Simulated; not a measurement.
# Which axis? Three views of Cu₂Te

Cu₂Te, trigonal, space group R3̄m (No. 166), a = 7.542 Å and c = 20.917 Å. Cell and atoms were relaxed with PBEsol.

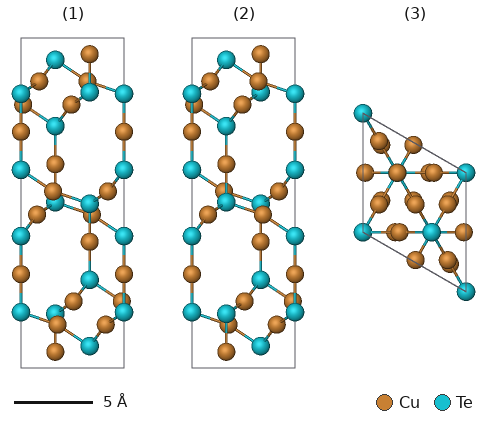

**Which panel looks down c?** Panel (3). Down c the outline of a hexagonal cell is a rhombus with angles of 60° and 120°, 7.54 Å on a side. The other two show rectangles of 6.53 by 20.92 Å, since a and b make an angle of 120° and so one of them is seen foreshortened.

Atoms that lie behind one another merge in such a view: the 54 balls drawn show at 36 places down a, 36 places down b and 24 places down c.

This arrangement was built for the calculation; it isn't taken from a measured crystal.

Measured cost: 70 s on 8 threads of Arm Neoverse V2, shared host (cell relaxation, PBEsol, Cu2Te, 12 atoms, k-mesh 4×4×4, cutoff 420 eV).
